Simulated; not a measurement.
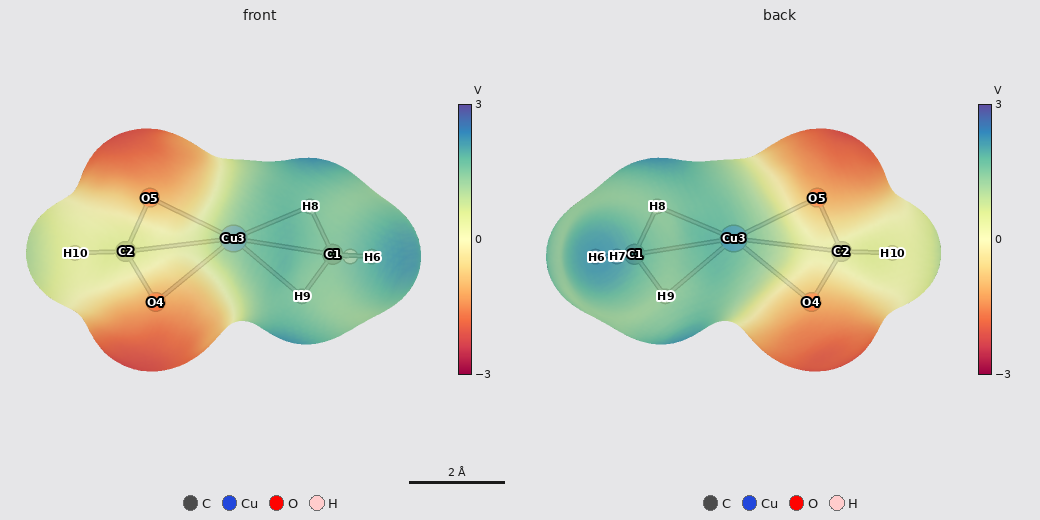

Figure 1: C$_{2}$H$_{5}$CuO$_{2}$. The electrostatic potential painted on the density surface at 0.004 e/bohr³, seen from the front and from behind; red is negative and blue positive.

Geometry: PBE0-D3(BJ)/def2-SVP.

Computed with isolated molecule in a Gaussian basis; Kohn-Sham density functional theory, functional PBE0.

Input

```
crystal:
  periodic: [false, false, false]
  atoms:
    - {symbol: C, position_ang: [2.266867, 0.235604, -2.468825]}
    - {symbol: C, position_ang: [-0.662189, -1.194982, 0.674739]}
    - {symbol: Cu, position_ang: [0.696896, -0.197039, -1.001010]}
    - {symbol: O, position_ang: [0.343634, -1.862782, 0.365968]}
    - {symbol: O, position_ang: [-0.945879, -0.081669, 0.149550]}
    - {symbol: H, position_ang: [3.192692, 0.774145, -2.236057]}
    - {symbol: H, position_ang: [2.190715, 0.026813, -3.542147]}
    - {symbol: H, position_ang: [1.416034, 0.928580, -2.216086]}
    - {symbol: H, position_ang: [2.297942, -0.740375, -1.934023]}
    - {symbol: H, position_ang: [-1.357751, -1.584978, 1.451949]}
basis:
  gaussian:
    orbitals: def2-TZVPD
hamiltonian:
  xc: pbe0
output: {forces: true, orbitals: {seedname: orbitals}}
```

Launched as:

```sh
dft run input.yaml --threads 2 --pin off --max-ram 4350MiB --events-out events.jsonl --progress --plain --runs-dir runs
```

Q: Where is the surface potential most negative and most positive?

A: The most negative region (about −2.2 V) lies over O4 and O5, the most positive (about +2.2 V) over H6, H7 and H8.

Q: How polar is the molecule by this calculation?

A: Its dipole moment is 4.68 D.

The run behind this (10 atoms in its input) took 5.7 s of wall time on 2 threads of Intel Xeon 6975P-C (Granite Rapids). The host was shared, and the program was a development build.
